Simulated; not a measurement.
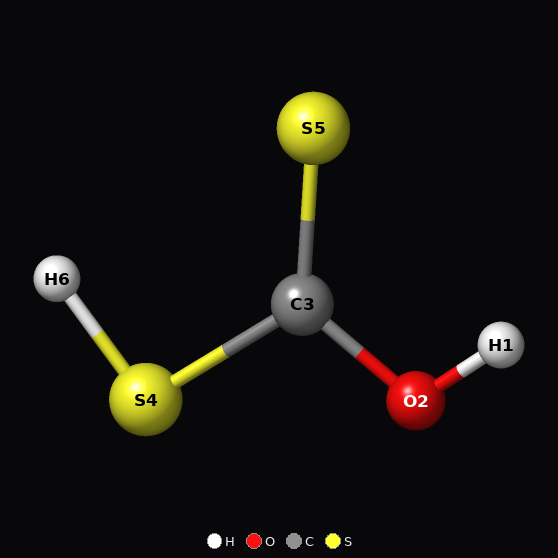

Harmonic vibrations computed with RKS PBE0-D4/def2-TZVP at a stationary point of the same level.

> How many imaginary frequencies does it have?

A minimum: no imaginary frequency, and the lowest mode lies at 305 cm⁻¹.

> How many vibrational modes are there, and where do they lie?

12 modes: 305, 359, 409, 552, 624, 626, 930, 1010, 1311, 1370, 2739, 3751 cm⁻¹.

Time and hardware: the PBE0-D4/def2-TZVP vibrational analysis behind this (6 atoms in its input) needed 41 s of wall time on 4 threads of Arm Neoverse V1. The host was shared with other jobs. The program was a development build.
